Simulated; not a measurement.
# PbO (model cell, started as wurtzite): phonon inputs changed

Aim: a phonon run on PbO (model cell, started as wurtzite) at the usual settings, then tests of other inputs against it.

Main program and level: unnamed code; DFT PBEsol, scalar-relativistic, plane waves, PAW.

The structure was built from a prototype and need not be the compound's stable phase.

## 1. Set-up

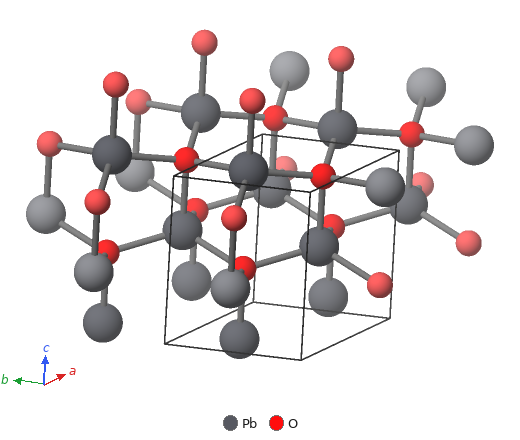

The cell as given, from a free direction (lead dark grey, oxygen red). 2×2×1 cells are drawn. Some periodic images of atoms are drawn too.

## 2. Modes at Γ

The cell comes from relaxations at this level that are not shown. The zone centre comes first: it holds the modes that light can see, as far as symmetry allows. The response to a homogeneous field gives the Born charges and the dielectric tensor, and its change with displacement the Raman tensors.

The input, input.yaml:

```yaml
crystal:
  lattice:
    - [4.1705766839, -3.0283e-06, 0.0]
    - [-2.0852857194, 3.6118268708, 0.0]
    - [0.0, 0.0, 5.5976650286]
  atoms:
    - { symbol: Pb, position: [0.3333333333, 0.6666666667, -0.0211299545] }
    - { symbol: Pb, position: [0.6666666667, 0.3333333333, 0.4788700455] }
    - { symbol: O, position: [0.3333333333, 0.6666666667, 0.3961299545] }
    - { symbol: O, position: [0.6666666667, 0.3333333333, 0.8961299545] }
kpoints:
  mp_grid: { grid: [9, 9, 4] }
hamiltonian:
  xc: pbesol
scf:
  occupations: { method: fixed }
output:
  eigenvalues: true
phonons:
  method: dfpt
  dielectric: true
  rigid_motions: translations
  raman: true
```

Command:

```sh
> dft run input.yaml --threads 4 --pin off --max-ram 7168MiB --backend cpu --events-out ev --progress --plain --runs-dir out
```

Numbers of over 12 decimals in the logs are rounded to 6 here.

The log of the run:

```text
Engine: dft, aarch64-unknown-linux-gnu
Pseudopotentials: kind: paw
Pseudopotential: Pb, paw, valence charge 14, recommended cutoff 420 eV (normal), Pb.paw
Pseudopotential: O, paw, valence charge 6, recommended cutoff 420 eV (normal), O.paw
Functional definition: PBEsol
  exchange = pbesol_x
  correlation = pbesol_c
Crystal: 4 atoms, lattice volume = 84.320 Å³
Basis set: ecut = 420 eV, 1645 PW (Γ), exchange–correlation on 60×60×80 points (8 copies of the dense FFT grid, shifted against one another)
Bands: 24, of which v1, the nominal top of the filled ones, is band 20 counted from 1 (19 counted from 0)
Symmetry: 12 space group operations
k-points: 95 of 324 (irreducible under 2 space group operations, time reversal used)
Non-local potential: Pb, projectors of the file, l = 0: 2, l = 1: 2, l = 2: 2, l = 3: 2
Non-local potential: O, projectors of the file, l = 0: 2, l = 1: 2, l = 2: 1
PAW form: soft (Blöchl's): semilocal exchange-correlation on the pseudo side does not see the compensation charge
PAW frozen core: Pb, regenerated for the run's functional, and the local potential with it (the file was generated under x = pbe(κ = 0.804, μ = 0.219515), c = pbe(β = 0.066725))
PAW frozen core: O, regenerated for the run's functional, and the local potential with it (the file was generated under x = pbe(κ = 0.804, μ = 0.219515), c = pbe(β = 0.066725))
PAW one-centre angular grid: Pb, 590 points (default); XC on 64 Gauss nodes
PAW one-centre angular grid: O, 110 points (default); XC on 64 Gauss nodes
Initial density: superposition of atomic densities (neutral atoms: chi_scale 0, normalization atom), corrected by the library's trained network
Initial wavefunctions: pseudopotential atomic-orbital guess
Functional: x = pbesol(κ = 0.804, μ = 0.123457), c = pbesol(β = 0.046)
SCF iter   1: F=—  HF=-24630.234278 eV  |F-HF|=—  |Δ(HF+E_count)|=         —  Δρ=2.16e-2  dr2=4.06e-1  ethr=1.77e-3  ⟨swp⟩=5.0  Hψ=8558  notcnv=0  defer=182
preconditioner: auto → Resta (q_TF=auto, 2.409 Å⁻¹)  ε∞=4.0  [insulator: Δε(μ)=1.681 eV  Ē_g=14.799 eV  n_scr=22 (ndim 8)  ℏωp=25.6 eV  f_vac=0.091  ε∞_Penn≈4.0]
SCF iter   2: F=—  HF=-24630.183727 eV  |F-HF|=—  |Δ(HF+E_count)|=   5.06e-2  Δρ=1.32e-2  dr2=1.18e-1  ethr=1.01e-3  ⟨swp⟩=2.0  Hψ=3906  notcnv=0  defer=177
SCF iter   3: F=—  HF=-24630.159882 eV  |F-HF|=—  |Δ(HF+E_count)|=   2.38e-2  Δρ=1.59e-3  dr2=1.23e-3  ethr=2.96e-4  ⟨swp⟩=2.0  Hψ=3006  notcnv=0  defer=184
SCF iter   4: F=—  HF=-24630.159882 eV  |F-HF|=—  |Δ(HF+E_count)|=   2.15e-9  Δρ=5.07e-4  dr2=3.08e-4  ethr=3.07e-6  ⟨swp⟩=2.2  Hψ=4379  notcnv=0  defer=187
SCF iter   5: F=—  HF=-24630.159847 eV  |F-HF|=—  |Δ(HF+E_count)|=   3.53e-5  Δρ=8.05e-5  dr2=6.91e-6  ethr=7.70e-7  ⟨swp⟩=2.0  Hψ=2872  notcnv=0  defer=186
SCF iter   6: F=—  HF=-24630.159851 eV  |F-HF|=—  |Δ(HF+E_count)|=   4.83e-6  Δρ=2.39e-5  dr2=8.13e-7  ethr=1.73e-8  ⟨swp⟩=2.7  Hψ=3929  notcnv=0  defer=148
SCF iter   7: F=—  HF=-24630.159852 eV  |F-HF|=—  |Δ(HF+E_count)|=   8.38e-7  Δρ=1.59e-5  dr2=2.54e-7  ethr=2.03e-9  ⟨swp⟩=2.2  Hψ=3322  notcnv=0  defer=125
SCF iter   8: F=—  HF=-24630.159852 eV  |F-HF|=—  |Δ(HF+E_count)|=   2.46e-9  Δρ=1.76e-6  dr2=1.98e-9  ethr=6.35e-10  ⟨swp⟩=3.0  Hψ=4004  notcnv=0  defer=125
SCF iter   9: F=—  HF=-24630.159852 eV  |F-HF|=—  |Δ(HF+E_count)|=   2.08e-9  Δρ=4.61e-7  dr2=1.47e-10  ethr=4.96e-12  ⟨swp⟩=3.0  Hψ=4234  notcnv=0  defer=125
SCF iter  10: F=-24630.159852 eV  HF=-24630.159852 eV  |F-HF|=3.27e-11  |Δ(HF+E_count)|=  1.31e-10  Δρ=8.81e-8  dr2=5.42e-12  ethr=1.00e-12  ⟨swp⟩=8.8  Hψ=14148  notcnv=0
SCF 1 converged in 10 iterations: F = -24630.159852 eV  dr2 = 5.42e-12
  greatest PAW one-centre occupation: 0.982 electrons in one spin orbital (limit 2), on the Pb atom at site 0 (counted from 0), in its partial waves of l = 2
NSCF: frozen V_eff on 4 k-points
DFPT response loops at Γ: preconditioner auto → Resta (q_TF=auto, 2.409 Å⁻¹)  ε∞=5.8 (no band partly filled); β = 1.00, the filter's whole step (`scf.mixing.beta` (0.50) is not read by the response loops at its default; to damp them type it under 1.00, their step now; it binds the ground state too); Broyden in place of MSR1
── the response to a field inside a basis, on 12×12×8 k-points: an SCF that follows is theirs, and a resumed run solves both again ──
Bands: 21, of which v1, the nominal top of the filled ones, is band 20 counted from 1 (19 counted from 0)
k-points: 168
Initial density: handed on by an earlier stage of this run
Initial wavefunctions: pseudopotential atomic-orbital guess (no wavefunctions were taken with the density)
Eigensolver: Dense (168 Hₖ)
SCF iter   1: F=—  HF=-24630.156792 eV  |F-HF|=—  |Δ(HF+E_count)|=         —  Δρ=3.60e-4  dr2=2.03e-5  ethr=1.00e-1
preconditioner: auto → Resta (q_TF=auto, 2.409 Å⁻¹)  ε∞=4.5  [insulator: Δε(μ)=1.721 eV  Ē_g=13.578 eV  n_scr=22 (ndim 8)  ℏωp=25.6 eV  f_vac=0.086  ε∞_Penn≈4.5]
SCF iter   2: F=—  HF=-24630.156794 eV  |F-HF|=—  |Δ(HF+E_count)|=   1.97e-6  Δρ=1.71e-4  dr2=1.09e-5  ethr=5.07e-8
SCF iter   3: F=—  HF=-24630.156795 eV  |F-HF|=—  |Δ(HF+E_count)|=   5.74e-7  Δρ=9.35e-5  dr2=1.73e-6  ethr=2.73e-8
SCF iter   4: F=—  HF=-24630.156795 eV  |F-HF|=—  |Δ(HF+E_count)|=   2.24e-7  Δρ=5.37e-6  dr2=1.81e-8  ethr=4.31e-9
SCF iter   5: F=—  HF=-24630.156795 eV  |F-HF|=—  |Δ(HF+E_count)|=   7.80e-9  Δρ=1.12e-6  dr2=2.17e-9  ethr=4.51e-11
SCF iter   6: F=—  HF=-24630.156795 eV  |F-HF|=—  |Δ(HF+E_count)|=  9.60e-10  Δρ=2.72e-7  dr2=1.03e-10  ethr=5.43e-12
SCF iter   7: F=-24630.156795 eV  HF=-24630.156795 eV  |F-HF|=0.00e0  |Δ(HF+E_count)|=  1.46e-10  Δρ=7.12e-8  dr2=5.07e-12  ethr=1.00e-12
SCF 1 converged in 7 iterations: F = -24630.156795 eV  dr2 = 5.07e-12
  greatest PAW one-centre occupation: 0.982 electrons in one spin orbital (limit 2), on the Pb atom at site 1 (counted from 0), in its partial waves of l = 2
DFPT response loops at Γ: preconditioner auto → Resta (q_TF=auto, 2.409 Å⁻¹)  ε∞=5.9 (no band partly filled); β = 1.00, the filter's whole step (`scf.mixing.beta` (0.50) is not read by the response loops at its default; to damp them type it under 1.00, their step now; it binds the ground state too); Broyden in place of MSR1
DFPT response loops at Γ: mixed as the last ones told, above
WARN: field response: ε∞ stands inside a basis, on 12×12×8 points; the force constants stand on the 9×9×4 k-mesh, whose period is 11.53 times the interband length at k = (0.3333, 0.3333, -0.5000), direct gap 1.969 eV, under 14: take them and everything formed from them as unconverged, and compare with a denser kpoints.mp_grid
SCF converged after 10 iterations
Free energy (F): -24630.159852 eV
Harris-Foulkes:  -24630.159852 eV  (|F-HF|=3.27e-11)
Internal energy: -24630.159852 eV  (E = F + TS)
E sigma→0 (E₀):  -24630.159852 eV
Fermi energy:    7.889935 eV
--- Per-component energies (eV) ---
  E_band       = -132.550128
  E_kinetic    = 921.514247
  E_local      = -3019.123088  (includes V_loc(G=0)·N_el)
  E_nonlocal   = 801.088614
  E_hartree    = 1174.923646
  E_xc         = -584.348184
  E_vxc        = -452.802345  (∫ρ·V_xc dr)
  E_paw        = -20810.334109  (= ΣΔE_a)
  E_vpaw       = -733.079658  (= ΣTr[D̂ρ^β])
  E_aug_tail   = 0.004720  (compensation charges beyond the density's cutoff)
  E_ewald      = -3114.080508
  E_core_change = 0.194809  (= ΣΔE_core)
  E_smearing   = -0.000000  (= −TS)
  E_closure    = -0.000000  (closes the sum)
  Σ components = -24630.159852   (vs F -24630.159852, Δ=0.00e0)
--- Band table (eV; the first three rows and the last of 95) ---
  k-point 0: bands = [... 16 lower, 4.8455, 5.6157, 5.6157, 5.6409, 11.6120, 12.5298, 12.5298, 13.2264]
  k-point 1: bands = [... 16 lower, 5.2146, 5.5143, 5.5143, 6.0080, 11.3024, 12.5111, 12.5111, 12.9969]
  k-point 2: bands = [... 16 lower, 5.2499, 5.2499, 6.2276, 6.2276, 11.4011, 11.4011, 12.6375, 12.6375]
  k-point 94: bands = [... 16 lower, 5.2985, 5.2985, 7.4449, 7.4449, 9.8010, 9.8010, 11.9814, 11.9814]
--- Phonons (Γ-DFPT): 4 representative perturbations + reference, on 95 of 324 k-points (Σ response iterations 12) ---
  k mesh reduced under 2 symmetry operations, with k and −k counted as one. Each operation leaves every solved perturbation unchanged. A smaller set is not considered because the run solves the response to a homogeneous field
  ASR residual: 5.166e-5 → 0.000e0 eV/Å²; symmetrization residual: 1.282e-4 eV/Å²
  ASR residual per site (eV/Å²): 2.60e-5 2.60e-5 5.17e-5 5.17e-5
  Γ frequencies (cm⁻¹): 0.00 0.00 0.00 55.42 55.42 109.25 207.91 207.91 243.39 250.95 263.12 263.12
  ε∞ (high-frequency dielectric tensor):
        7.387579    -0.000000     0.000000
       -0.000000     7.387579     0.000000
        0.000000     0.000000     7.735714
  ε⁰ (static dielectric tensor: ions relaxed, cell fixed):
       13.776769    -0.000000    -0.000000
       -0.000000    13.776769    -0.000000
       -0.000000    -0.000000    19.552789
  ε⁰ − ε∞ (ionic part):
        6.389189     0.000000    -0.000000
        0.000000     6.389189    -0.000000
       -0.000000    -0.000000    11.817075
  softest optical mode at Γ: 55.42 cm⁻¹; the repairs (sum rule, projections) moved no ω² at Γ by more than (5.20 cm⁻¹)²
  Born effective charges Z* (e; rows j = field, columns β = displacement):
    site 0:
         2.37256   -0.00000    0.00000
        -0.00000    2.37256   -0.00000
        -0.00000   -0.00000    2.98461
    site 1:
         2.37256   -0.00000   -0.00000
        -0.00000    2.37256    0.00000
         0.00000    0.00000    2.98461
    site 2:
        -2.37256    0.00000   -0.00000
         0.00000   -2.37256   -0.00000
        -0.00000   -0.00000   -2.98461
    site 3:
        -2.37256    0.00000   -0.00000
         0.00000   -2.37256    0.00000
         0.00000    0.00000   -2.98461
  Z* charge neutrality: 1.353e-2 e pre-enforcement
  solved inside a basis spanned on kpoints, on 12×12×8 k-points transformed towards the longest dipole: ε∞ is read to err by 2.4e-2, Z* by 2.5e-2 e (field_mesh: kpoints solves on kpoints); Z* is corrected for what the basis lacks
  Raman tensors (in the event stream and the table raman_tensors.tsv): an entry may err by 1.3e-1 Å², one of the second-order susceptibility by 2.4e0 pm/V (basis, points and sum rule); their sum over the sites missed zero by 2.780e-4 Å² ahead of its enforcement
  optical modes at Γ without the LO–TO term, one row a degenerate level:
      ω (cm⁻¹)  modes    IR ((D/Å)²/amu)  static Raman (Å⁴/amu)  depolarisation
         55.42      2             0.0000                 1.2295           0.750
        109.25      1             0.0000                 0.0000               —
        207.91      2             0.0000               725.8766           0.750
        243.39      1            27.6744               692.5930           0.001
        250.95      1             0.0000                 0.0000               —
        263.12      2            34.9758               142.3630           0.750
  optical modes at Γ + LO–TO along q̂ = [1.0000, 0.0000, 0.0000]:
      ω (cm⁻¹)  modes    IR ((D/Å)²/amu)  static Raman (Å⁴/amu)  depolarisation
         55.42      2             0.0000                 1.2295           0.750
        109.25      1             0.0000                 0.0000               —
        207.91      2             0.0000               725.8766           0.750
        243.39      1            27.6744               692.5930           0.001
        250.95      1             0.0000                 0.0000               —
        263.12      1            17.4879                71.1815           0.750
        359.32      1            17.4879               177.9184           0.750
  optical modes at Γ + LO–TO along q̂ = [0.0000, 1.0000, 0.0000]:
      ω (cm⁻¹)  modes    IR ((D/Å)²/amu)  static Raman (Å⁴/amu)  depolarisation
         55.42      2             0.0000                 1.2295           0.750
        109.25      1             0.0000                 0.0000               —
        207.91      2             0.0000               725.8766           0.750
        243.39      1            27.6744               692.5930           0.001
        250.95      1             0.0000                 0.0000               —
        263.12      1            17.4879                71.1815           0.750
        359.32      1            17.4879               177.9184           0.750
  optical modes at Γ + LO–TO along q̂ = [0.0000, 0.0000, 1.0000]:
      ω (cm⁻¹)  modes    IR ((D/Å)²/amu)  static Raman (Å⁴/amu)  depolarisation
         55.42      2             0.0000                 1.2295           0.750
        109.25      1             0.0000                 0.0000               —
        207.91      2             0.0000               725.8766           0.750
        250.95      1             0.0000                 0.0000               —
        263.12      2            34.9758               142.3630           0.750
        386.95      1            27.6744               992.9982           0.659
```

Elapsed: 9.5 min, on 4 threads of Arm Neoverse V1, shared host; peak memory 2.6 GiB.

In the SCF lines HF is the Harris–Foulkes energy and dr2 the Hartree energy of the density residual, in eV; the loop may stop once dr2 is under the threshold and the program's other checks hold. Hψ counts applications of the Hamiltonian.

Numbers from this step:

```
gap on the k-mesh                                       : 1.798 eV
volume per atom                                         : 21.08 Å³
sum-rule residual before enforcement                    : 5.17e-5 eV/Å²
miss of the charge sum rule                             : 0.01353 e
estimated error of the dielectric tensor                : 0.02429
estimated error of the Born charges                     : 0.02460 e
point group                                             : 6mm
highest optical mode at the zone centre (no LO-TO term) : 263.1 cm⁻¹
lowest optical zone-centre mode                         : 55.42 cm⁻¹
mean high-frequency dielectric constant                 : 7.504
largest Born charge (third of the trace)                : 2.577 e
mean static dielectric constant                         : 15.70
top of the zone-centre spectrum with the field          : 386.9 cm⁻¹
```

Without the LO-TO term. Patterns of degenerate modes are one choice out of their space. The modes at Γ (shares of kinetic energy by element, %):

```
mode  frequency (cm⁻¹)  symmetry  Pb %  O %
   1               0.0  acoustic    93    7
   2               0.0  acoustic    93    7
   3               0.0  acoustic    93    7
   4              55.4        E2    91    9
   5              55.4        E2    91    9
   6             109.2        B1    93    7
   7             207.9        E2     9   91
   8             207.9        E2     9   91
   9             243.4        A1     7   93
  10             250.9        B1     7   93
  11             263.1        E1     7   93
  12             263.1        E1     7   93
```

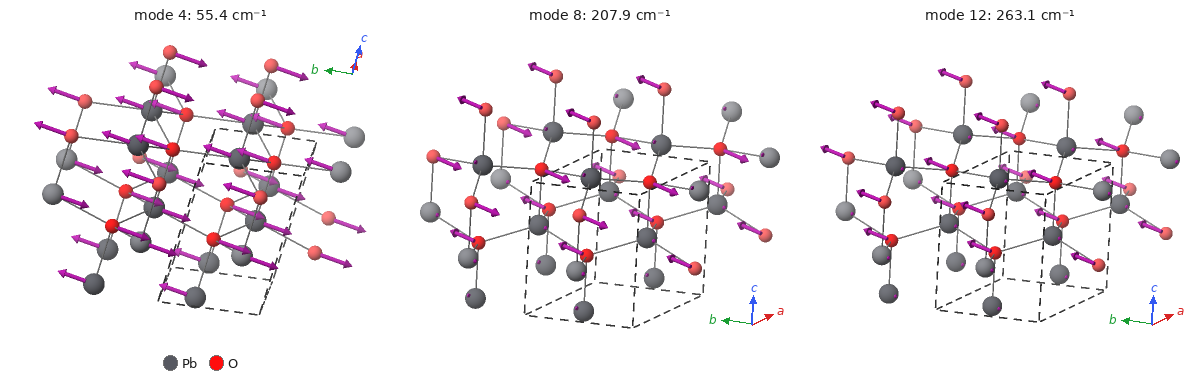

Displacement patterns of modes 4, 8 and 12 at Γ; arrows are exaggerated. 2×2×1 cells are drawn. Some periodic images of atoms are drawn too.

Before it was imposed, the acoustic sum rule was missed by 5.2e-5 eV/Å² and the charge sum rule by 0.014 e. Small misses are needed for a sound result but don't prove that mesh and cutoff are converged. The lowest optical mode is real, 55.4 cm⁻¹.

The log warns of the k mesh: “the force constants stand on the 9×9×4 k-mesh, whose period is 11.53 times the interband length at k = (0.3333, 0.3333, -0.5000), direct gap 1.969 eV, under 14: take them and everything formed from them as unconverged”.

[end of part 1 of 3]

[Logs are printed without paths, hosts, clocks, repeated set-up lines and the standing remarks that a program may print on its own settings, such as how far it seeks lower states.]

[Hosts, paths, dates, database ids (printed as entryN), source tags and the programs' standing remarks are cut or masked in the printed files.]
